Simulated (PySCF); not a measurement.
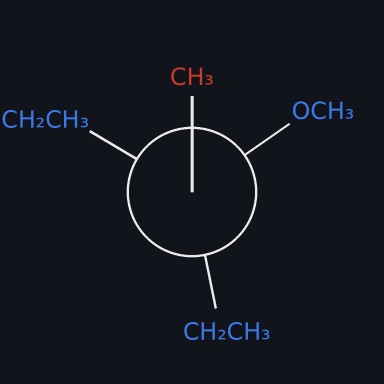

A Newman projection along the O–Sn bond, oxygen in front; angles are drawn as computed, but eclipsed bonds slightly apart. The geometry was computed by an optimisation with PBE0-D3(BJ)/def2-SVP. No frequency run is at hand to confirm it as a minimum.

Q: Which molecule is it?

A: C6H16O2Sn, C[CH2][Sn]([CH2]C)([O]C)[O]C

Q: What is the torsion angle from the front CH3 to the back OCH3? The sign is positive where the front bond must turn clockwise to cover the back bond.

A: 55°, synclinal (gauche).

Time and hardware: the PBE0-D3(BJ)/def2-SVP geometry optimisation behind this (25 atoms in its input) needed 16 min of wall time on one thread of AMD EPYC, with a peak memory of 1.1 GiB. The host was shared, so the time is rough.
